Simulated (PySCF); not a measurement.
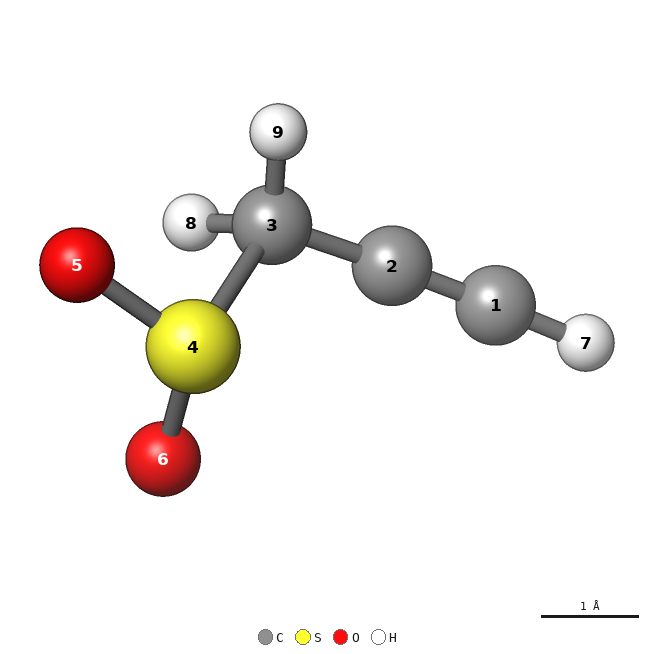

The view is orthographic, and the bar gives the scale. Charge −1, singlet. The computed structure is the end point of a PBE0-D3(BJ)/def2-SVP optimisation. No frequency run is at hand to confirm it as a minimum.

Give an XYZ file in the frame of the picture: x to the right, y up, z towards the viewer, origin at the mean of the atomic positions.

```xyz
9
C3H3O2S
C    2.08  -0.21  -1.01
C    1.01   0.20  -0.60
C   -0.23   0.62  -0.03
S   -1.05  -0.64   1.27
O   -2.25   0.20   1.62
O   -1.36  -1.80   0.38
H    3.02  -0.60  -1.37
H   -1.06   0.65  -0.75
H   -0.17   1.58   0.50
```

The PBE0-D3(BJ)/def2-SVP geometry optimisation behind this (9 atoms in its input) took 34 s (wall time) on one thread (processor not recorded).
